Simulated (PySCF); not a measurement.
# AsBH₆N₂: NMR shifts at several levels of theory, part 2 of 2

PySCF 2.14.0. Atoms count from 0.

## 9. Nuclear shieldings: KT2/pcSseg-2

The job: settings as JSON, then the geometry in Å.

```
{"job": {"kind": "nmr", "xc": "KT2", "basis": "pcSseg-2", "pop": false}, "charge": 0, "multiplicity": 1}
N     -0.580231     1.188910     0.230564
B     -0.177083    -0.124366    -0.083388
N     -1.091035    -1.178593    -0.289215
As     1.830769    -0.612635    -0.276539
H     -1.547122     1.475923     0.316845
H      0.081248     1.931642     0.397203
H     -2.094829    -1.081260    -0.204159
H     -0.795448    -2.106389    -0.553921
H      2.159601    -0.292672     1.179208
H      2.264171     0.776621    -0.735974
```

Method: GIAO KT2/pcSseg-2 NMR shielding, non-relativistic, gas phase.

The log of the run:

```text
coarse grid: 37584 points
cycle   1  E = -2385.1522071488  dE = -5.653e-01  |g| = 7.940e-01  |ddm| = 2.104e+00
cycle   2  E = -2384.9626385438  dE =  1.896e-01  |g| = 1.108e+00  |ddm| = 1.154e+00
cycle   3  E = -2385.2406237344  dE = -2.780e-01  |g| = 1.949e-01  |ddm| = 8.567e-01
cycle   4  E = -2385.2497829832  dE = -9.159e-03  |g| = 4.508e-02  |ddm| = 1.899e-01
cycle   5  E = -2385.2504702466  dE = -6.873e-04  |g| = 2.082e-02  |ddm| = 6.688e-02
cycle   6  E = -2385.2505268974  dE = -5.665e-05  |g| = 3.809e-03  |ddm| = 1.141e-02
cycle   7  E = -2385.2505284012  dE = -1.504e-06  |g| = 2.925e-03  |ddm| = 3.522e-03
final grid: 78504 points
cycle   8  E = -2385.2504453300  dE =  5.860e-06  |g| = 6.009e-03  |ddm| = 5.363e-03
cycle   9  E = -2385.2504169231  dE =  2.841e-05  |g| = 1.280e-02  |ddm| = 9.768e-03
cycle  10  E = -2385.2504528733  dE = -3.595e-05  |g| = 6.961e-04  |ddm| = 6.731e-03
cycle  11  E = -2385.2504529251  dE = -5.180e-08  |g| = 2.562e-05  |ddm| = 3.135e-04
cycle  12  E = -2385.2504529252  dE = -1.473e-10  |g| = 7.388e-06  |ddm| = 2.110e-05
converged SCF energy = -2385.2504529252

GIAO shielding tensors (ppm)
atom      isotropic    diamagn.    paramagn.     s11        s22        s33       span
  0 N      182.732     316.307    -133.575    126.767    185.078    236.352    109.584
  1 B       70.904     191.514    -120.610     50.251     60.809    101.652     51.401
  2 N      181.994     315.068    -133.075    119.792    192.616    233.573    113.782
  3 As    1901.427    2882.380    -980.954   1800.099   1932.499   1971.682    171.583
  4 H       28.474      31.686      -3.212     22.837     24.608     37.976     15.139
  5 H       28.613      32.276      -3.663     21.983     28.203     35.654     13.671
  6 H       28.669      31.231      -2.562     23.268     24.889     37.850     14.582
  7 H       28.437      31.009      -2.573     22.060     27.652     35.598     13.539
  8 H       29.087      29.571      -0.484     23.023     24.189     40.050     17.027
  9 H       29.458      29.953      -0.495     23.073     24.898     40.402     17.328
```

It took 34 s on 1 thread of Arm Neoverse V1, shared host; peak memory 0.89 GiB.

Key values: δ N0 77.8, B1 27.4, As3 26, H4 2.63, H8 1.90 ppm (means over like atoms).

## 10. Nuclear shieldings: KT3/pcSseg-2

Same as in step 9 but for these lines:

```diff
@@ -1,2 +1,2 @@
-{"job": {"kind": "nmr", "xc": "KT2", "basis": "pcSseg-2", "pop": false}, "charge": 0, "multiplicity": 1}
+{"job": {"kind": "nmr", "xc": "KT3", "basis": "pcSseg-2", "pop": false}, "charge": 0, "multiplicity": 1}
 N     -0.580231     1.188910     0.230564
```

With the program's defaults for keys left out, this is: GIAO KT3/pcSseg-2 NMR shielding, non-relativistic, gas phase.

The log of the run:

```text
coarse grid: 37584 points
cycle   1  E = -2384.4161767350  dE = -5.801e-01  |g| = 7.924e-01  |ddm| = 2.095e+00
cycle   2  E = -2384.2150844997  dE =  2.011e-01  |g| = 1.119e+00  |ddm| = 1.276e+00
cycle   3  E = -2384.5091626941  dE = -2.941e-01  |g| = 1.819e-01  |ddm| = 9.312e-01
cycle   4  E = -2384.5170861351  dE = -7.923e-03  |g| = 4.464e-02  |ddm| = 1.833e-01
cycle   5  E = -2384.5177717003  dE = -6.856e-04  |g| = 2.159e-02  |ddm| = 6.833e-02
cycle   6  E = -2384.5178248633  dE = -5.316e-05  |g| = 4.247e-03  |ddm| = 1.066e-02
cycle   7  E = -2384.5178267097  dE = -1.846e-06  |g| = 3.280e-03  |ddm| = 3.891e-03
cycle   8  E = -2384.5178288060  dE = -2.096e-06  |g| = 2.324e-04  |ddm| = 1.802e-03
final grid: 78504 points
cycle   9  E = -2384.5177566566  dE = -8.042e-08  |g| = 4.055e-04  |ddm| = 2.991e-03
cycle  10  E = -2384.5177565746  dE =  8.200e-08  |g| = 7.494e-04  |ddm| = 7.701e-04
cycle  11  E = -2384.5177566900  dE = -1.154e-07  |g| = 8.714e-05  |ddm| = 4.555e-04
cycle  12  E = -2384.5177566917  dE = -1.631e-09  |g| = 1.419e-05  |ddm| = 5.779e-05
cycle  13  E = -2384.5177566917  dE = -2.092e-11  |g| = 3.729e-06  |ddm| = 1.119e-05
converged SCF energy = -2384.5177566917

GIAO shielding tensors (ppm)
atom      isotropic    diamagn.    paramagn.     s11        s22        s33       span
  0 N      184.784     316.944    -132.160    131.428    185.734    237.190    105.762
  1 B       71.054     190.989    -119.934     50.671     60.589    101.902     51.231
  2 N      184.003     315.600    -131.597    125.002    192.425    234.584    109.582
  3 As    1875.109    2882.664   -1007.555   1774.965   1908.338   1942.023    167.058
  4 H       28.680      31.618      -2.938     23.051     24.946     38.043     14.992
  5 H       28.791      32.264      -3.474     22.152     28.428     35.793     13.641
  6 H       28.875      31.123      -2.248     23.455     25.219     37.951     14.496
  7 H       28.627      30.902      -2.275     22.229     27.904     35.749     13.520
  8 H       29.348      30.260      -0.912     23.393     24.508     40.142     16.748
  9 H       29.702      30.591      -0.889     23.425     25.187     40.495     17.070
```

Run time: 35 s. Hardware: 1 thread of Arm Neoverse V1, shared host; peak memory 0.93 GiB.

This run: δ N0 74.3, B1 27.6, As3 25, H4 2.61, H8 1.83 ppm (means over like atoms).

## 11. Nuclear shieldings: B97-D/pcSseg-2

Same as in step 10 but for these lines:

```diff
@@ -1,2 +1,2 @@
-{"job": {"kind": "nmr", "xc": "KT3", "basis": "pcSseg-2", "pop": false}, "charge": 0, "multiplicity": 1}
+{"job": {"kind": "nmr", "xc": "B97-D", "basis": "pcSseg-2", "pop": false}, "charge": 0, "multiplicity": 1}
 N     -0.580231     1.188910     0.230564
```

With the program's defaults for keys left out, this is: GIAO B97-D/pcSseg-2 NMR shielding, non-relativistic, gas phase.

The log of the run:

```text
coarse grid: 37584 points
cycle   1  E = -2374.9705224123  dE = -6.031e-01  |g| = 9.443e-01  |ddm| = 2.180e+00
cycle   2  E = -2374.7726455942  dE =  1.979e-01  |g| = 1.217e+00  |ddm| = 1.151e+00
cycle   3  E = -2375.0580119206  dE = -2.854e-01  |g| = 2.730e-01  |ddm| = 8.837e-01
cycle   4  E = -2375.0752624261  dE = -1.725e-02  |g| = 5.325e-02  |ddm| = 2.065e-01
cycle   5  E = -2375.0758324033  dE = -5.700e-04  |g| = 1.276e-02  |ddm| = 5.273e-02
cycle   6  E = -2375.0758610641  dE = -2.866e-05  |g| = 6.584e-03  |ddm| = 1.018e-02
cycle   7  E = -2375.0758691628  dE = -8.099e-06  |g| = 1.725e-03  |ddm| = 3.795e-03
final grid: 78504 points
cycle   8  E = -2375.0757792254  dE =  1.347e-06  |g| = 3.252e-03  |ddm| = 5.271e-03
cycle   9  E = -2375.0757728388  dE =  6.387e-06  |g| = 6.485e-03  |ddm| = 6.071e-03
cycle  10  E = -2375.0757814186  dE = -8.580e-06  |g| = 6.066e-04  |ddm| = 3.717e-03
cycle  11  E = -2375.0757814997  dE = -8.105e-08  |g| = 6.886e-05  |ddm| = 4.072e-04
cycle  12  E = -2375.0757815009  dE = -1.187e-09  |g| = 1.002e-05  |ddm| = 6.579e-05
cycle  13  E = -2375.0757815009  dE = -2.274e-11  |g| = 5.563e-06  |ddm| = 9.312e-06
converged SCF energy = -2375.0757815009

GIAO shielding tensors (ppm)
atom      isotropic    diamagn.    paramagn.     s11        s22        s33       span
  0 N      182.968     317.679    -134.711    129.599    184.891    234.415    104.816
  1 B       67.038     192.084    -125.047     45.682     55.574     99.857     54.175
  2 N      182.302     316.477    -134.175    123.081    191.951    231.875    108.794
  3 As    1809.182    2880.120   -1070.938   1700.912   1846.561   1880.074    179.162
  4 H       28.790      31.752      -2.962     23.185     25.165     38.020     14.835
  5 H       28.841      32.367      -3.526     22.209     28.583     35.731     13.522
  6 H       28.966      31.281      -2.315     23.550     25.421     37.927     14.376
  7 H       28.687      31.107      -2.421     22.336     28.044     35.681     13.345
  8 H       29.284      29.875      -0.591     23.432     24.494     39.925     16.492
  9 H       29.646      30.231      -0.584     23.447     25.167     40.325     16.878
```

Wall time 37 s (1 thread of Arm Neoverse V1, shared host); peak memory 0.89 GiB.

Key values: δ N0 75.3, B1 29.3, As3 32, H4 2.57, H8 1.93 ppm (means over like atoms).

## 12. NMR shieldings: B3LYP/pcSseg-2

Same as in step 11 but for these lines:

```diff
@@ -1,2 +1,2 @@
-{"job": {"kind": "nmr", "xc": "B97-D", "basis": "pcSseg-2", "pop": false}, "charge": 0, "multiplicity": 1}
+{"job": {"kind": "nmr", "xc": "B3LYP", "basis": "pcSseg-2", "pop": false}, "charge": 0, "multiplicity": 1}
 N     -0.580231     1.188910     0.230564
```

Level: GIAO B3LYP/pcSseg-2 NMR shielding, non-relativistic, gas phase.

The log of the run:

```text
coarse grid: 37584 points
cycle   1  E = -2373.9986196943  dE = -5.862e-01  |g| = 1.048e+00  |ddm| = 2.159e+00
cycle   2  E = -2373.9260946226  dE =  7.253e-02  |g| = 1.098e+00  |ddm| = 8.292e-01
cycle   3  E = -2374.0786021104  dE = -1.525e-01  |g| = 1.939e-01  |ddm| = 5.638e-01
cycle   4  E = -2374.0864822200  dE = -7.880e-03  |g| = 4.961e-02  |ddm| = 1.350e-01
cycle   5  E = -2374.0868658520  dE = -3.836e-04  |g| = 7.176e-03  |ddm| = 2.397e-02
cycle   6  E = -2374.0868738007  dE = -7.949e-06  |g| = 1.779e-03  |ddm| = 6.533e-03
final grid: 78504 points
cycle   7  E = -2374.0868102476  dE =  3.853e-07  |g| = 2.564e-03  |ddm| = 3.959e-03
cycle   8  E = -2374.0868090550  dE =  1.193e-06  |g| = 3.851e-03  |ddm| = 4.041e-03
cycle   9  E = -2374.0868115875  dE = -2.533e-06  |g| = 2.948e-04  |ddm| = 2.075e-03
cycle  10  E = -2374.0868116093  dE = -2.182e-08  |g| = 8.963e-05  |ddm| = 2.386e-04
cycle  11  E = -2374.0868116109  dE = -1.569e-09  |g| = 3.226e-06  |ddm| = 4.803e-05
cycle  12  E = -2374.0868116109  dE = -1.819e-12  |g| = 1.846e-06  |ddm| = 4.763e-06
converged SCF energy = -2374.0868116109

GIAO shielding tensors (ppm)
atom      isotropic    diamagn.    paramagn.     s11        s22        s33       span
  0 N      181.750     316.932    -135.182    124.218    185.689    235.343    111.126
  1 B       63.597     190.041    -126.444     40.968     49.356    100.466     59.498
  2 N      180.865     315.832    -134.967    117.212    192.535    232.847    115.635
  3 As    1832.027    2877.264   -1045.237   1724.732   1869.443   1901.906    177.173
  4 H       28.778      31.837      -3.059     23.078     25.197     38.059     14.980
  5 H       28.782      32.388      -3.606     22.065     28.511     35.770     13.705
  6 H       28.924      31.415      -2.491     23.375     25.423     37.974     14.599
  7 H       28.624      31.211      -2.587     22.176     27.967     35.729     13.553
  8 H       29.333      29.860      -0.527     23.409     24.447     40.142     16.733
  9 H       29.685      30.241      -0.556     23.371     25.131     40.554     17.183
```

It took 24 s on 1 thread of Arm Neoverse V1, shared host; peak memory 1.1 GiB.

Key values: δ N0 77.2, B1 32.8, As3 34, H4 2.61, H8 1.88 ppm (means over like atoms).

## 13. Side by side: NMR shifts

Shifts (ppm), means over like atoms, with basis size and wall time:

| run | H4 | H8 | N0 | B1 | As3 | functions | time |
| --- | --- | --- | --- | --- | --- | --- | --- |
| HF/pcSseg-2 | 2.64 | 1.88 | 62.4 | 35.2 | 8 | 255 | 16 s |
| LDA/pcSseg-2 | 2.74 | 2.11 | 89.4 | 30.6 | 49 | 255 | 31 s |
| PBE/pcSseg-2 | 2.66 | 1.94 | 82.4 | 29.3 | 35 | 255 | 35 s |
| BLYP/pcSseg-2 | 2.60 | 1.88 | 80.7 | 31.0 | 43 | 255 | 35 s |
| BP86/pcSseg-2 | 2.64 | 1.95 | 80.7 | 29.4 | 34 | 255 | 35 s |
| OPBE/pcSseg-2 | 2.69 | 1.98 | 77.9 | 27.0 | 23 | 255 | 35 s |
| KT2/pcSseg-2 | 2.63 | 1.90 | 77.8 | 27.4 | 26 | 255 | 34 s |
| KT3/pcSseg-2 | 2.61 | 1.83 | 74.3 | 27.6 | 25 | 255 | 35 s |
| B97-D/pcSseg-2 | 2.57 | 1.93 | 75.3 | 29.3 | 32 | 255 | 37 s |
| B3LYP/pcSseg-2 | 2.61 | 1.88 | 77.2 | 32.8 | 34 | 255 | 24 s |

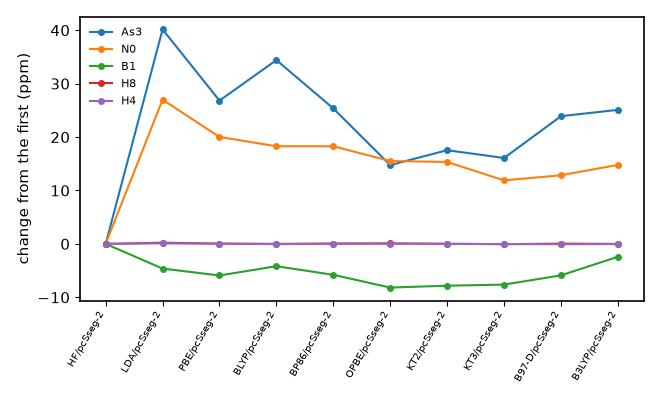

How the tabulated atoms move from run to run.

## 14. Outcome

What follows sums up all 2 parts.

| quantity | value |
| --- | --- |
| point group | C1 |
| rotational constants (main isotopes) | 8.40, 2.58, 2.01 GHz |
| 1H shifts against TMS (HF/pcSseg-2, means over atoms taken as alike) | 2.64, 1.88 ppm |
| 15N shifts against NH3 (HF/pcSseg-2, means over atoms taken as alike) | 62.4 ppm |
| 11B shifts against BF3·OEt2 (HF/pcSseg-2) | 35.2 ppm |
| 75As shifts against AsH3 (HF/pcSseg-2) | 8 ppm |
| range of the shift of As3 | 8 to 49 ppm |

What this shows: Single values in the summary come from the first run of each kind that ended normally (HF/pcSseg-2), which need not be the best level. Over 8 steps the energy fell by 0.127 eV; of the close pairs, As3–H9 changed most, 1.489 to 1.526 Å. At HF/pcSseg-2: The widest tensor belongs to As3: span 178 ppm, with a paramagnetic part of -914 ppm. Across the 10 runs the shift of As3 moves most, between 8 (HF/pcSseg-2) and 49 ppm (LDA/pcSseg-2). Spin-orbit coupling is left out, which matters for shieldings and couplings at and beside the heavy atoms.
